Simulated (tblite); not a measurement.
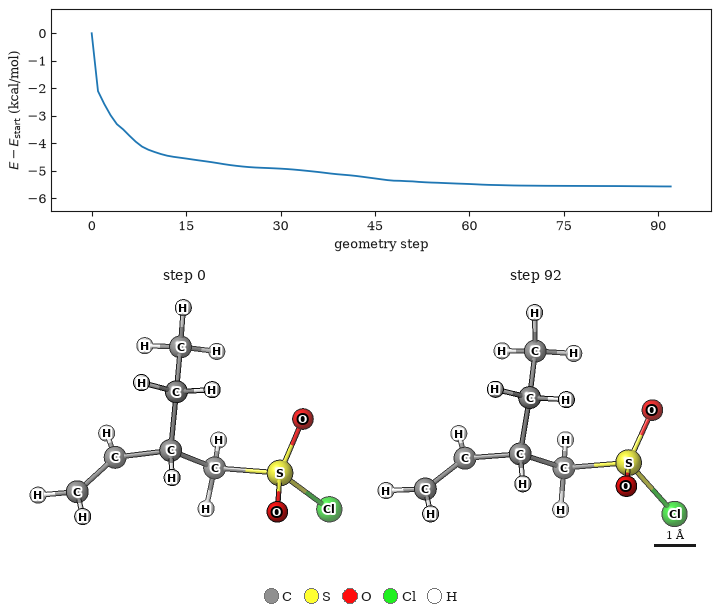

First and last geometry of a relaxation of C$_{6}$H$_{11}$ClO$_{2}$S, with the history of the run. A ball-and-stick model, seen face on.

Theory: tblite 0.8.0, GFN2-xTB geometry optimisation, gas phase. 

> Read the history and describe the run.

It converged. Over 92 geometry steps the energy falls by 5.57 kcal/mol. The atom that moves furthest after the best rigid fit is an O atom (0.66 Å). Largest moves by element: O 0.66 Å, Cl 0.29 Å, S 0.26 Å, H 0.26 Å, C 0.16 Å. Among the contacts that change: O–S 1.457 → 1.426 Å, C–C 1.533 → 1.505 Å, C–C 1.340 → 1.319 Å, C–S 1.785 → 1.805 Å. Among the angles between lasting bonds that change: C–S–Cl 106.1° → 100.5°, C–C–S 112.5° → 107.2°, H–C–H 104.2° → 107.9°.

Timing: the GFN2-xTB geometry optimisation behind this (21 atoms in its input) took 0.99 s of wall time on one thread of Arm Neoverse V1, with a peak memory of 0.18 GiB. The host was shared with other jobs.
